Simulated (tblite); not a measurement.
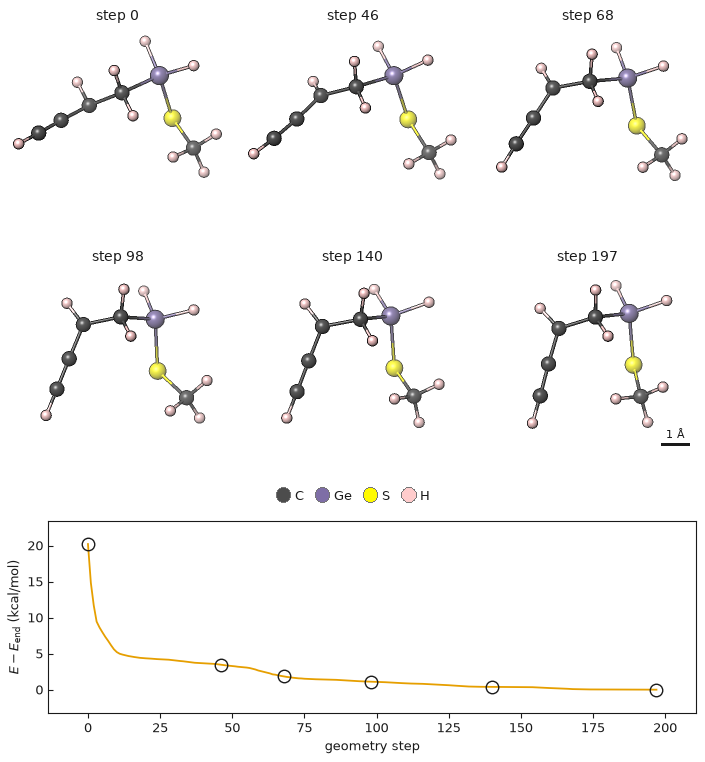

Frames of a relaxation of C5H9GeS (multiplicity 2), marked on the history of the run. Style: ball-and-stick. Shown at a tilt.

These are results of GFN2-xTB geometry optimisation, gas phase in tblite, not measurements. 

Describe the path.

After 197 geometry steps the energy has fallen by 20.2 kcal/mol. An H atom moves most after the best rigid fit: 2.63 Å. By element the largest moves are H 2.63 Å, C 1.67 Å, S 0.44 Å, Ge 0.22 Å. Some distances before and after: C–Ge 1.936 → 2.049 Å, C–C 1.466 → 1.366 Å, C–C 1.512 → 1.462 Å, Ge–H 1.553 → 1.512 Å. Bond angles that change, for instance: C–C–H 108.3° → 118.8°, C–C–C 111.7° → 122.1°, C–C–H 109.8° → 119.0°. Among other motions, groups turn about Ge–S by about 20°. Cost: 1.5 s on 1 thread of Arm Neoverse V1, on a shared host. From step 0 to 46: a C atom moves most (0.53 Å), energy −16.7 kcal/mol. From step 46 to 68: an H atom moves most (0.78 Å), energy −1.64 kcal/mol. From step 68 to 98: an H atom moves most (0.87 Å), energy −0.72 kcal/mol. From step 98 to 140: an H atom moves most (0.68 Å), energy −0.72 kcal/mol. From step 140 to 197: an H atom moves most (0.56 Å), energy −0.39 kcal/mol.

```json
{"step": "0", "E − E(0), kcal/mol": "0.00"}
{"step": "1", "E − E(0), kcal/mol": "-5.37"}
{"step": "2", "E − E(0), kcal/mol": "-8.50"}
{"step": "3", "E − E(0), kcal/mol": "-10.76"}
{"step": "4", "E − E(0), kcal/mol": "-11.57"}
{"step": "5", "E − E(0), kcal/mol": "-12.24"}
{"step": "6", "E − E(0), kcal/mol": "-12.87"}
{"step": "7", "E − E(0), kcal/mol": "-13.43"}
{"step": "8", "E − E(0), kcal/mol": "-14.04"}
{"step": "9", "E − E(0), kcal/mol": "-14.60"}
{"step": "10", "E − E(0), kcal/mol": "-14.99"}
{"step": "20", "E − E(0), kcal/mol": "-15.85"}
{"step": "30", "E − E(0), kcal/mol": "-16.15"}
{"step": "40", "E − E(0), kcal/mol": "-16.54"}
{"step": "49", "E − E(0), kcal/mol": "-16.88"}
{"step": "59", "E − E(0), kcal/mol": "-17.54"}
{"step": "69", "E − E(0), kcal/mol": "-18.44"}
{"step": "79", "E − E(0), kcal/mol": "-18.76"}
{"step": "89", "E − E(0), kcal/mol": "-18.92"}
{"step": "99", "E − E(0), kcal/mol": "-19.10"}
{"step": "108", "E − E(0), kcal/mol": "-19.28"}
{"step": "118", "E − E(0), kcal/mol": "-19.43"}
{"step": "128", "E − E(0), kcal/mol": "-19.66"}
{"step": "138", "E − E(0), kcal/mol": "-19.81"}
{"step": "148", "E − E(0), kcal/mol": "-19.83"}
{"step": "158", "E − E(0), kcal/mol": "-19.94"}
{"step": "167", "E − E(0), kcal/mol": "-20.10"}
{"step": "177", "E − E(0), kcal/mol": "-20.17"}
{"step": "187", "E − E(0), kcal/mol": "-20.19"}
{"step": "197", "E − E(0), kcal/mol": "-20.20"}
```
